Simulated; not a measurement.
## AlH3SCl2O: molecular dynamics (part 1 of 3)

- system: AlH3SCl2O
- method: RKS PBE-D4/6-31G*

It belongs to a series of runs on one base structure; here: dynamics from the highest image of the converged band. Figures and captions count atoms from 1; the log counts them from 0 in places.

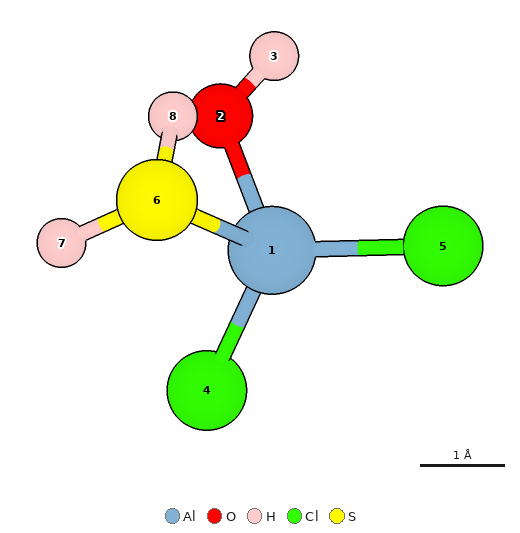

**Figure 1.** The starting structure (ball-and-stick view, seen at a tilt; atoms are numbered from 1 in the order of the input). Sticks mark near contacts. Bond lengths as drawn: Al–Cl 2.11 to 2.12 Å, Al–O 1.83 Å, Al–S 2.41 Å, H–O 0.98 Å and H–S 1.36 to 1.56 Å.

## The input
```yaml
crystal:
  periodic: [false, false, false]
  atoms:
    - { symbol: Al, position_ang: [0.069837, 0.347529, 0.109438] }
    - { symbol: O, position_ang: [-0.021389, -0.173252, 1.858116] }
    - { symbol: H, position_ang: [-0.852121, -0.567562, 2.194042] }
    - { symbol: Cl, position_ang: [1.796062, -0.318848, -0.914563] }
    - { symbol: Cl, position_ang: [-1.816047, 0.32114, -0.858794] }
    - { symbol: S, position_ang: [0.439887, 2.481224, 1.156058] }
    - { symbol: H, position_ang: [1.784118, 2.310192, 1.287424] }
    - { symbol: H, position_ang: [0.114652, 1.230577, 2.029278] }
basis:
  gaussian: { orbitals: "6-31G*" }
hamiltonian:
  xc: pbe
  dispersion: d4
md:
  timestep: 0.5
  n_steps: 200
  ensemble: nve
  temperature: 100.0
  initial_velocities: maxwell_boltzmann
  seed: 8874
```

Launch command:
```bash
dft run input.yaml --threads 2 --pin off --max-ram 3072MiB --backend cpu --events-out ev --progress --plain --runs-dir out
```

## The program's output
```
Engine: dft, aarch64-unknown-linux-gnu
Functional definition: PBE
  parameter kappa = 0.804
  parameter beta = 0.06672455060314922
  exchange = pbe_x(kappa = kappa, mu = beta*pi^2/3)
  correlation = pbe_c(beta = beta)
1143 factors; their error is unknown
mean field evaluation 1: about -44550.2592 eV, gradient 5.6e1 eV
mean field evaluation 2: about -44521.7572 eV, gradient 1.3e2 eV
mean field evaluation 4: about -44555.8914 eV, gradient 6.8e0 eV
mean field evaluation 8: about -44555.9859 eV, gradient 1.5e-1 eV
mean field evaluation 16: about -44555.9860 eV, gradient 4.6e-5 eV
mean field -44555.98599738 eV, -1637.4022842717 hartree, gradient 4.6e-5 eV, S^2 0.000000; 0 other end points of the search recorded, 0 dependent functions left out
the calculation of the forces begins
reference -44555.98604005 eV, -1637.4022858397 hartree; 37, 37 occupied and 60, 60 virtual orbitals, 1143 factors
md step     0: t =     0.00 fs  T =   100.0 K  F+E_penalty+E_count = -44556.23643663 eV  E_kin = 0.077556 eV  conserved = -44556.15888063 eV  (26 SCF iters)
these checks for a lower state are left out or cut short: starts, cluster_reference, orbital_swaps, neighbouring_geometries, increment
1143 factors; their error is unknown
mean field -44555.98441890 eV, -1637.4022262637 hartree, gradient 1.4e-5 eV, S^2 0.000000; 0 other end points of the search recorded, 0 dependent functions left out
the calculation of the forces begins
reference -44555.98446156 eV, -1637.4022278313 hartree; 37, 37 occupied and 60, 60 virtual orbitals, 1143 factors
md step     1: t =     0.50 fs  T =    97.9 K  F+E_penalty+E_count = -44556.23476932 eV  E_kin = 0.075930 eV  conserved = -44556.15883932 eV  (29 SCF iters)
[... from here on the SCF iterations and repeated set-up lines of each step are left out, up to the last step ...]
md step     2: t =     1.00 fs  T =    92.5 K  F+E_penalty+E_count = -44556.23046922 eV  E_kin = 0.071717 eV  conserved = -44556.15875233 eV  (28 SCF iters)
md step     3: t =     1.50 fs  T =    85.4 K  F+E_penalty+E_count = -44556.22487406 eV  E_kin = 0.066217 eV  conserved = -44556.15865687 eV  (29 SCF iters)
md step     4: t =     2.00 fs  T =    78.5 K  F+E_penalty+E_count = -44556.21947720 eV  E_kin = 0.060891 eV  conserved = -44556.15858587 eV  (29 SCF iters)
md step     5: t =     2.50 fs  T =    73.3 K  F+E_penalty+E_count = -44556.21539290 eV  E_kin = 0.056832 eV  conserved = -44556.15856113 eV  (29 SCF iters)
md step     6: t =     3.00 fs  T =    70.2 K  F+E_penalty+E_count = -44556.21301039 eV  E_kin = 0.054423 eV  conserved = -44556.15858751 eV  (30 SCF iters)
md step     7: t =     3.50 fs  T =    68.7 K  F+E_penalty+E_count = -44556.21191728 eV  E_kin = 0.053265 eV  conserved = -44556.15865234 eV  (29 SCF iters)
md step     8: t =     4.00 fs  T =    67.5 K  F+E_penalty+E_count = -44556.21110377 eV  E_kin = 0.052376 eV  conserved = -44556.15872805 eV  (29 SCF iters)
md step     9: t =     4.50 fs  T =    65.3 K  F+E_penalty+E_count = -44556.20940431 eV  E_kin = 0.050625 eV  conserved = -44556.15877903 eV  (29 SCF iters)
md step    10: t =     5.00 fs  T =    61.0 K  F+E_penalty+E_count = -44556.20605631 eV  E_kin = 0.047281 eV  conserved = -44556.15877499 eV  (29 SCF iters)
md step    11: t =     5.50 fs  T =    54.7 K  F+E_penalty+E_count = -44556.20115986 eV  E_kin = 0.042452 eV  conserved = -44556.15870797 eV  (29 SCF iters)
md step    12: t =     6.00 fs  T =    47.9 K  F+E_penalty+E_count = -44556.19577790 eV  E_kin = 0.037173 eV  conserved = -44556.15860469 eV  (29 SCF iters)
md step    13: t =     6.50 fs  T =    42.5 K  F+E_penalty+E_count = -44556.19151701 eV  E_kin = 0.033000 eV  conserved = -44556.15851711 eV  (22 SCF iters)
md step    14: t =     7.00 fs  T =    40.3 K  F+E_penalty+E_count = -44556.18972812 eV  E_kin = 0.031234 eV  conserved = -44556.15849387 eV  (21 SCF iters)
md step    15: t =     7.50 fs  T =    41.5 K  F+E_penalty+E_count = -44556.19076958 eV  E_kin = 0.032222 eV  conserved = -44556.15854794 eV  (21 SCF iters)
md step    16: t =     8.00 fs  T =    45.3 K  F+E_penalty+E_count = -44556.19381242 eV  E_kin = 0.035165 eV  conserved = -44556.15864744 eV  (30 SCF iters)
md step    17: t =     8.50 fs  T =    49.7 K  F+E_penalty+E_count = -44556.19731824 eV  E_kin = 0.038580 eV  conserved = -44556.15873847 eV  (29 SCF iters)
md step    18: t =     9.00 fs  T =    53.0 K  F+E_penalty+E_count = -44556.19985744 eV  E_kin = 0.041078 eV  conserved = -44556.15877923 eV  (27 SCF iters)
md step    19: t =     9.50 fs  T =    54.2 K  F+E_penalty+E_count = -44556.20075985 eV  E_kin = 0.042000 eV  conserved = -44556.15875959 eV  (29 SCF iters)
md step    20: t =    10.00 fs  T =    53.6 K  F+E_penalty+E_count = -44556.20028985 eV  E_kin = 0.041591 eV  conserved = -44556.15869885 eV  (29 SCF iters)
md step    21: t =    10.50 fs  T =    52.5 K  F+E_penalty+E_count = -44556.19936605 eV  E_kin = 0.040736 eV  conserved = -44556.15863007 eV  (30 SCF iters)
md step    22: t =    11.00 fs  T =    52.2 K  F+E_penalty+E_count = -44556.19905183 eV  E_kin = 0.040468 eV  conserved = -44556.15858433 eV  (30 SCF iters)
md step    23: t =    11.50 fs  T =    53.5 K  F+E_penalty+E_count = -44556.20006103 eV  E_kin = 0.041479 eV  conserved = -44556.15858163 eV  (29 SCF iters)
md step    24: t =    12.00 fs  T =    56.5 K  F+E_penalty+E_count = -44556.20243991 eV  E_kin = 0.043814 eV  conserved = -44556.15862568 eV  (29 SCF iters)
md step    25: t =    12.50 fs  T =    60.3 K  F+E_penalty+E_count = -44556.20550485 eV  E_kin = 0.046801 eV  conserved = -44556.15870417 eV  (28 SCF iters)
md step    26: t =    13.00 fs  T =    63.5 K  F+E_penalty+E_count = -44556.20804522 eV  E_kin = 0.049256 eV  conserved = -44556.15878940 eV  (28 SCF iters)
md step    27: t =    13.50 fs  T =    64.4 K  F+E_penalty+E_count = -44556.20875994 eV  E_kin = 0.049913 eV  conserved = -44556.15884669 eV  (29 SCF iters)
md step    28: t =    14.00 fs  T =    61.8 K  F+E_penalty+E_count = -44556.20680956 eV  E_kin = 0.047965 eV  conserved = -44556.15884418 eV  (29 SCF iters)
md step    29: t =    14.50 fs  T =    56.1 K  F+E_penalty+E_count = -44556.20229137 eV  E_kin = 0.043518 eV  conserved = -44556.15877326 eV  (28 SCF iters)
md step    30: t =    15.00 fs  T =    48.6 K  F+E_penalty+E_count = -44556.19636195 eV  E_kin = 0.037704 eV  conserved = -44556.15865792 eV  (28 SCF iters)
md step    31: t =    15.50 fs  T =    41.6 K  F+E_penalty+E_count = -44556.19084046 eV  E_kin = 0.032289 eV  conserved = -44556.15855179 eV  (29 SCF iters)
md step    32: t =    16.00 fs  T =    37.2 K  F+E_penalty+E_count = -44556.18738357 eV  E_kin = 0.028875 eV  conserved = -44556.15850862 eV  (29 SCF iters)
md step    33: t =    16.50 fs  T =    36.3 K  F+E_penalty+E_count = -44556.18667224 eV  E_kin = 0.028125 eV  conserved = -44556.15854730 eV  (29 SCF iters)
md step    34: t =    17.00 fs  T =    38.0 K  F+E_penalty+E_count = -44556.18812846 eV  E_kin = 0.029490 eV  conserved = -44556.15863866 eV  (28 SCF iters)
md step    35: t =    17.50 fs  T =    40.8 K  F+E_penalty+E_count = -44556.19035294 eV  E_kin = 0.031626 eV  conserved = -44556.15872683 eV  (28 SCF iters)
md step    36: t =    18.00 fs  T =    42.8 K  F+E_penalty+E_count = -44556.19197527 eV  E_kin = 0.033211 eV  conserved = -44556.15876465 eV  (29 SCF iters)
md step    37: t =    18.50 fs  T =    43.4 K  F+E_penalty+E_count = -44556.19237902 eV  E_kin = 0.033641 eV  conserved = -44556.15873818 eV  (27 SCF iters)
md step    38: t =    19.00 fs  T =    42.9 K  F+E_penalty+E_count = -44556.19193495 eV  E_kin = 0.033268 eV  conserved = -44556.15866683 eV  (28 SCF iters)
md step    39: t =    19.50 fs  T =    42.7 K  F+E_penalty+E_count = -44556.19172755 eV  E_kin = 0.033142 eV  conserved = -44556.15858577 eV  (29 SCF iters)
md step    40: t =    20.00 fs  T =    44.5 K  F+E_penalty+E_count = -44556.19300907 eV  E_kin = 0.034479 eV  conserved = -44556.15853032 eV  (29 SCF iters)
md step    41: t =    20.50 fs  T =    49.1 K  F+E_penalty+E_count = -44556.19664241 eV  E_kin = 0.038119 eV  conserved = -44556.15852381 eV  (22 SCF iters)
md step    42: t =    21.00 fs  T =    56.9 K  F+E_penalty+E_count = -44556.20272573 eV  E_kin = 0.044153 eV  conserved = -44556.15857248 eV  (29 SCF iters)
md step    43: t =    21.50 fs  T =    66.8 K  F+E_penalty+E_count = -44556.21049185 eV  E_kin = 0.051828 eV  conserved = -44556.15866406 eV  (29 SCF iters)
md step    44: t =    22.00 fs  T =    77.0 K  F+E_penalty+E_count = -44556.21850666 eV  E_kin = 0.059737 eV  conserved = -44556.15876977 eV  (30 SCF iters)
md step    45: t =    22.50 fs  T =    85.5 K  F+E_penalty+E_count = -44556.22513028 eV  E_kin = 0.066279 eV  conserved = -44556.15885104 eV  (29 SCF iters)
md step    46: t =    23.00 fs  T =    90.6 K  F+E_penalty+E_count = -44556.22912407 eV  E_kin = 0.070251 eV  conserved = -44556.15887295 eV  (29 SCF iters)
md step    47: t =    23.50 fs  T =    92.0 K  F+E_penalty+E_count = -44556.23018425 eV  E_kin = 0.071362 eV  conserved = -44556.15882264 eV  (30 SCF iters)
md step    48: t =    24.00 fs  T =    90.8 K  F+E_penalty+E_count = -44556.22911871 eV  E_kin = 0.070395 eV  conserved = -44556.15872331 eV  (30 SCF iters)
md step    49: t =    24.50 fs  T =    88.8 K  F+E_penalty+E_count = -44556.22747248 eV  E_kin = 0.068844 eV  conserved = -44556.15862847 eV  (29 SCF iters)
md step    50: t =    25.00 fs  T =    87.8 K  F+E_penalty+E_count = -44556.22670677 eV  E_kin = 0.068115 eV  conserved = -44556.15859163 eV  (29 SCF iters)
md step    51: t =    25.50 fs  T =    88.7 K  F+E_penalty+E_count = -44556.22739010 eV  E_kin = 0.068760 eV  conserved = -44556.15863018 eV  (30 SCF iters)
md step    52: t =    26.00 fs  T =    90.5 K  F+E_penalty+E_count = -44556.22893600 eV  E_kin = 0.070223 eV  conserved = -44556.15871313 eV  (30 SCF iters)
md step    53: t =    26.50 fs  T =    91.9 K  F+E_penalty+E_count = -44556.23006721 eV  E_kin = 0.071283 eV  conserved = -44556.15878461 eV  (29 SCF iters)
md step    54: t =    27.00 fs  T =    91.4 K  F+E_penalty+E_count = -44556.22966746 eV  E_kin = 0.070868 eV  conserved = -44556.15879981 eV  (29 SCF iters)
md step    55: t =    27.50 fs  T =    88.6 K  F+E_penalty+E_count = -44556.22746830 eV  E_kin = 0.068718 eV  conserved = -44556.15874986 eV  (29 SCF iters)
md step    56: t =    28.00 fs  T =    84.5 K  F+E_penalty+E_count = -44556.22420947 eV  E_kin = 0.065551 eV  conserved = -44556.15865829 eV  (27 SCF iters)
md step    57: t =    28.50 fs  T =    80.9 K  F+E_penalty+E_count = -44556.22129268 eV  E_kin = 0.062728 eV  conserved = -44556.15856424 eV  (29 SCF iters)
md step    58: t =    29.00 fs  T =    79.5 K  F+E_penalty+E_count = -44556.22017802 eV  E_kin = 0.061673 eV  conserved = -44556.15850452 eV  (30 SCF iters)
md step    59: t =    29.50 fs  T =    81.6 K  F+E_penalty+E_count = -44556.22180165 eV  E_kin = 0.063299 eV  conserved = -44556.15850236 eV  (30 SCF iters)
md step    60: t =    30.00 fs  T =    87.2 K  F+E_penalty+E_count = -44556.22620372 eV  E_kin = 0.067641 eV  conserved = -44556.15856248 eV  (30 SCF iters)
md step    61: t =    30.50 fs  T =    95.1 K  F+E_penalty+E_count = -44556.23245536 eV  E_kin = 0.073786 eV  conserved = -44556.15866919 eV  (30 SCF iters)
md step    62: t =    31.00 fs  T =   103.3 K  F+E_penalty+E_count = -44556.23890756 eV  E_kin = 0.080117 eV  conserved = -44556.15879078 eV  (30 SCF iters)
md step    63: t =    31.50 fs  T =   109.4 K  F+E_penalty+E_count = -44556.24371101 eV  E_kin = 0.084827 eV  conserved = -44556.15888449 eV  (28 SCF iters)
md step    64: t =    32.00 fs  T =   111.6 K  F+E_penalty+E_count = -44556.24548518 eV  E_kin = 0.086573 eV  conserved = -44556.15891241 eV  (29 SCF iters)
md step    65: t =    32.50 fs  T =   109.6 K  F+E_penalty+E_count = -44556.24389286 eV  E_kin = 0.085031 eV  conserved = -44556.15886140 eV  (28 SCF iters)
md step    66: t =    33.00 fs  T =   104.5 K  F+E_penalty+E_count = -44556.23982059 eV  E_kin = 0.081065 eV  conserved = -44556.15875603 eV  (28 SCF iters)
md step    67: t =    33.50 fs  T =    98.4 K  F+E_penalty+E_count = -44556.23497961 eV  E_kin = 0.076329 eV  conserved = -44556.15865068 eV  (29 SCF iters)
md step    68: t =    34.00 fs  T =    93.4 K  F+E_penalty+E_count = -44556.23106746 eV  E_kin = 0.072470 eV  conserved = -44556.15859708 eV  (28 SCF iters)
md step    69: t =    34.50 fs  T =    90.7 K  F+E_penalty+E_count = -44556.22898094 eV  E_kin = 0.070371 eV  conserved = -44556.15860959 eV  (28 SCF iters)
md step    70: t =    35.00 fs  T =    90.2 K  F+E_penalty+E_count = -44556.22859192 eV  E_kin = 0.069934 eV  conserved = -44556.15865836 eV  (29 SCF iters)
md step    71: t =    35.50 fs  T =    90.9 K  F+E_penalty+E_count = -44556.22918633 eV  E_kin = 0.070490 eV  conserved = -44556.15869672 eV  (29 SCF iters)
md step    72: t =    36.00 fs  T =    92.2 K  F+E_penalty+E_count = -44556.23016977 eV  E_kin = 0.071473 eV  conserved = -44556.15869663 eV  (29 SCF iters)
md step    73: t =    36.50 fs  T =    93.9 K  F+E_penalty+E_count = -44556.23151584 eV  E_kin = 0.072854 eV  conserved = -44556.15866205 eV  (29 SCF iters)
md step    74: t =    37.00 fs  T =    96.8 K  F+E_penalty+E_count = -44556.23372703 eV  E_kin = 0.075107 eV  conserved = -44556.15861972 eV  (29 SCF iters)
md step    75: t =    37.50 fs  T =   101.7 K  F+E_penalty+E_count = -44556.23743899 eV  E_kin = 0.078840 eV  conserved = -44556.15859915 eV  (29 SCF iters)
md step    76: t =    38.00 fs  T =   108.8 K  F+E_penalty+E_count = -44556.24296231 eV  E_kin = 0.084344 eV  conserved = -44556.15861860 eV  (28 SCF iters)
md step    77: t =    38.50 fs  T =   117.7 K  F+E_penalty+E_count = -44556.24998829 eV  E_kin = 0.091309 eV  conserved = -44556.15867954 eV  (28 SCF iters)
md step    78: t =    39.00 fs  T =   127.4 K  F+E_penalty+E_count = -44556.25754765 eV  E_kin = 0.098778 eV  conserved = -44556.15876935 eV  (28 SCF iters)
md step    79: t =    39.50 fs  T =   135.8 K  F+E_penalty+E_count = -44556.26420601 eV  E_kin = 0.105341 eV  conserved = -44556.15886480 eV  (29 SCF iters)
md step    80: t =    40.00 fs  T =   141.2 K  F+E_penalty+E_count = -44556.26844549 eV  E_kin = 0.109511 eV  conserved = -44556.15893462 eV  (28 SCF iters)
md step    81: t =    40.50 fs  T =   142.1 K  F+E_penalty+E_count = -44556.26916553 eV  E_kin = 0.110219 eV  conserved = -44556.15894649 eV  (28 SCF iters)
md step    82: t =    41.00 fs  T =   138.3 K  F+E_penalty+E_count = -44556.26617996 eV  E_kin = 0.107298 eV  conserved = -44556.15888244 eV  (28 SCF iters)
md step    83: t =    41.50 fs  T =   131.2 K  F+E_penalty+E_count = -44556.26049596 eV  E_kin = 0.101744 eV  conserved = -44556.15875149 eV  (28 SCF iters)
md step    84: t =    42.00 fs  T =   123.2 K  F+E_penalty+E_count = -44556.25415258 eV  E_kin = 0.095555 eV  conserved = -44556.15859760 eV  (28 SCF iters)
md step    85: t =    42.50 fs  T =   117.4 K  F+E_penalty+E_count = -44556.24953073 eV  E_kin = 0.091047 eV  conserved = -44556.15848414 eV  (28 SCF iters)
md step    86: t =    43.00 fs  T =   115.9 K  F+E_penalty+E_count = -44556.24838253 eV  E_kin = 0.089923 eV  conserved = -44556.15845931 eV  (28 SCF iters)
md step    87: t =    43.50 fs  T =   119.4 K  F+E_penalty+E_count = -44556.25110342 eV  E_kin = 0.092578 eV  conserved = -44556.15852508 eV  (29 SCF iters)
md step    88: t =    44.00 fs  T =   126.4 K  F+E_penalty+E_count = -44556.25669769 eV  E_kin = 0.098059 eV  conserved = -44556.15863910 eV  (29 SCF iters)
md step    89: t =    44.50 fs  T =   135.0 K  F+E_penalty+E_count = -44556.26342437 eV  E_kin = 0.104682 eV  conserved = -44556.15874235 eV  (29 SCF iters)
md step    90: t =    45.00 fs  T =   143.0 K  F+E_penalty+E_count = -44556.26968149 eV  E_kin = 0.110884 eV  conserved = -44556.15879778 eV  (29 SCF iters)
```

The PBE-D4/6-31G* dynamics run behind this (8 atoms in its input) took 6.4 min on 2 threads of Arm Neoverse V2, with a peak memory of 0.14 GiB. The host was shared, and the program was a development build.
